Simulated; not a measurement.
# C: single-point calculation

C (P6/mmm, 2 atoms in the cell), computed with DFT, PBE, plane waves, PAW, no spin polarisation.

The structure was made by a generator, so it may or may not be a known phase. Figures and captions count atoms from 1; the log counts them from 0 in places.

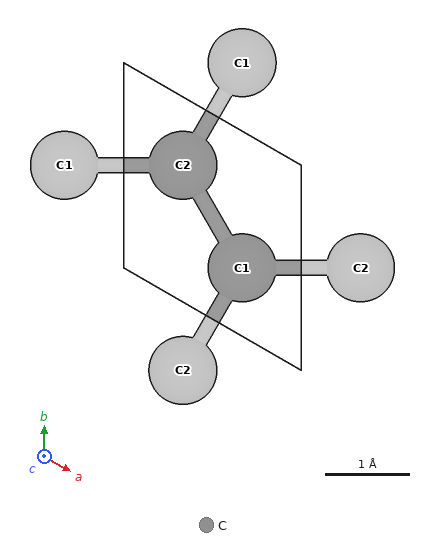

**Figure 1.** The input geometry (ball-and-stick view of the cell of the calculation, along the c axis; neighbours outside the cell are drawn fainter; atoms are numbered from 1 in the order of the input). An atom can appear more than once, as a periodic image.

**The input**
```yaml
crystal:
  lattice:
    - [2.4664849237, 0.0, 0.0]
    - [-1.2332424619, 2.136038602, 0.0]
    - [0.0, 0.0, 4.4227244991]
  atoms:
    - { symbol: C, position: [0.6666666667, 0.3333333333, 0.5] }
    - { symbol: C, position: [0.3333333333, 0.6666666667, 0.5] }
basis:
  ecutwfc: 420
kpoints:
  mp_grid: { grid: [8, 8, 5] }
hamiltonian:
  xc: pbe
scf:
  occupations: { method: gaussian, width: 0.1 }
  algorithm: direct_min
output:
  forces: true
  eigenvalues: true
  stress: true
```

Run on 1 thread of Arm Neoverse N1, 60 GiB of memory available, shared host.

Command:
```bash
dft run input.yaml --threads 1 --pin off --max-ram 2560MiB --backend cpu --events-out ev --progress --plain --runs-dir out
```

**The program's output**
```
Engine: dft, aarch64-unknown-linux-gnu
Pseudopotentials: kind: paw
Pseudopotential: C, paw, valence charge 4, recommended cutoff 420 eV (normal), C.paw
Functional definition: PBE
  parameter kappa = 0.804
  parameter beta = 0.06672455060314922
  exchange = pbe_x(kappa = kappa, mu = beta*pi^2/3)
  correlation = pbe_c(beta = beta)
Crystal: 2 atoms, lattice volume = 23.301 Å³
Basis set: ecut = 420 eV, 441 PW (Γ), exchange–correlation on 36×36×60 points (8 copies of the dense FFT grid, shifted against one another)
Bands: 8, of which v1, the nominal top of the filled ones, is band 4 counted from 1 (3 counted from 0)
Symmetry: 24 space group operations
Space group: P6/mmm (ITA 191), of the structure as read, at distance tolerance 2.9e-5 Å
k-points: 30 of 320
Non-local potential: C, projectors of the file, l = 0: 2, l = 1: 2, l = 2: 1
PAW form: soft (Blöchl's): semilocal exchange-correlation on the pseudo side does not see the compensation charge
PAW one-centre angular grid: C, 110 points (default); XC on 64 Gauss nodes
Initial density: superposition of atomic densities (neutral atoms: chi_scale 0, normalization atom), corrected by the library's trained network
Initial wavefunctions: pseudopotential atomic-orbital guess
Functional: x = pbe(κ = 0.804, μ = 0.2195149727645171), c = pbe(β = 0.06672455060314922)
SCF iter   1: F=—  HF=-501.887003 eV  |F-HF|=—  |Δ(HF+E_count)|=         —  Δρ=4.06e-3  dr2=4.42e-3  ethr=1.77e-3  ⟨swp⟩=7.0  Hψ=1148  notcnv=0
preconditioner: auto → none  [insulator: Δε(μ)=1.782 eV  Ē_g=17.846 eV  σ=0.100 eV  W_gap=1.00  n_scr=2 (ndim 8)  ℏωp=21.8 eV  f_vac=0.262  D(μ)=0.00/eV (n_scr^D=0)  ε∞_Penn≈2.5]
iter 2 solved again at ethr=5.37e-6 eV; its pass at ethr=5.52e-5 eV (dr2=4.30e-4 eV) is discarded
SCF iter   2: F=—  HF=-501.887147 eV  |F-HF|=—  |Δ(HF+E_count)|=   1.44e-4  Δρ=1.28e-3  dr2=4.30e-4  ethr=5.37e-6  ⟨swp⟩=2.0  Hψ=962  notcnv=0
SCF iter   3: F=—  HF=-501.886968 eV  |F-HF|=—  |Δ(HF+E_count)|=   1.79e-4  Δρ=2.02e-4  dr2=1.46e-5  ethr=5.37e-6  ⟨swp⟩=2.2  Hψ=366  notcnv=0
SCF iter   4: F=—  HF=-501.886962 eV  |F-HF|=—  |Δ(HF+E_count)|=   6.46e-6  Δρ=1.11e-5  dr2=3.61e-8  ethr=1.83e-7  ⟨swp⟩=2.0  Hψ=361  notcnv=0
SCF iter   5: F=-501.886962 eV  HF=-501.886962 eV  |F-HF|=8.32e-10  |Δ(HF+E_count)|=   8.41e-9  Δρ=2.44e-6  dr2=1.33e-9  ethr=4.52e-10  ⟨swp⟩=3.1  Hψ=459  notcnv=0
SCF 1 converged in 5 iterations: F = -501.886962 eV  dr2 = 1.33e-9
  Residual-converged pass: ⟨swp⟩=2.9  Hψ=408  notcnv=0  max |occ|·‖R‖ = 6.5e-6 eV (tolerance 6.7e-6 eV)  dr2=1.27e-9  dr2_onsite=2.13e-11  max |Δocc| = 1.8e-41
  greatest PAW one-centre occupation: 0.672 electrons in one spin orbital (limit 2), on the C atom at site 1 (counted from 0), in its partial waves of l = 0
SCF converged after 5 iterations
Stability not checked: this state was not tested for a lower state beside it, because a direct minimisation reached the state, and no test of it is asked (direct_minimisation; see scf.lower_state_search)
Free energy (F): -501.886962 eV
Harris-Foulkes:  -501.886962 eV  (|F-HF|=8.32e-10)
Internal energy: -501.886962 eV  (E = F + TS)
E sigma→0 (E₀):  -501.886962 eV
Fermi energy:    4.257867 eV
--- Per-component energies (eV) ---
  E_band       = -38.871217
  E_kinetic    = 181.612637
  E_local      = -479.099611  (includes V_loc(G=0)·N_el)
  E_nonlocal   = 54.569515
  E_hartree    = 168.191085
  E_xc         = -95.921497
  E_vxc        = -118.741263  (∫ρ·V_xc dr)
  E_paw        = -198.678339  (= ΣΔE_a)
  E_vpaw       = -13.595420  (= ΣTr[D̂ρ^β])
  E_aug_tail   = 0.000015  (compensation charges beyond the density's cutoff)
  E_ewald      = -132.560766
  E_smearing   = -0.000000  (= −TS)
  E_closure    = -0.000000  (closes the sum)
  Σ components = -501.886962   (vs F -501.886962, Δ=0.00e0)
--- Forces (eV/Å), atoms counted from 1 ---
  atom   1  C      0.00000000     0.00000000     0.00000000
  atom   2  C      0.00000000    -0.00000000     0.00000000
  max |Σ_I F_I| component: 2.22e-16 eV/Å
--- Stress (GPa, compression-positive) ---
        0.017666      -0.000000       0.000000
       -0.000000       0.017666       0.000000
        0.000000       0.000000       0.049584
  P = ⅓ Tr σ = 0.0283 GPa (0.283 kbar)
--- Band table (eV; the first three rows and the last of 30) ---
  k-point 0: bands = ["-15.2412", "-3.1377", "1.2413", "1.2413", "7.2790", "12.6078", "12.6078", "15.7083"]
  k-point 1: bands = ["-15.2327", "-3.2736", "1.2409", "1.2409", "8.0216", "12.6096", "12.6096", "15.6963"]
  k-point 2: bands = ["-15.2189", "-3.4795", "1.2414", "1.2414", "9.7665", "12.6119", "12.6119", "14.5890"]
  k-point 29: bands = ["-9.0412", "-8.1645", "-5.4546", "3.1819", "5.1497", "14.5906", "16.5515", "18.0966"]
```

**Summary**

- outcome: converged
- space group (tolerance 0.01 Å): P6/mmm (191)
- electrons treated: 8
- free energy: −501.8870 eV
- Fermi energy: 4.258 eV
- gap on the k-point mesh: 1.78 eV
- pressure: 0.03 GPa
- largest force (length of the vector): under 0.001 eV/Å
- wall time: 1.4 s
- peak memory: 0.23 GiB

Settings chosen away from the usual ones: kpoints.mp_grid.grid set to [8, 8, 5] (from [24, 24, 14]); scf.algorithm set to direct_min. These settings are looser than, or depart from, a standard set-up, so the numbers are not reference values for this system. So coarse a mesh can miss the band edges, so the true gap of this method can be much smaller, or zero.
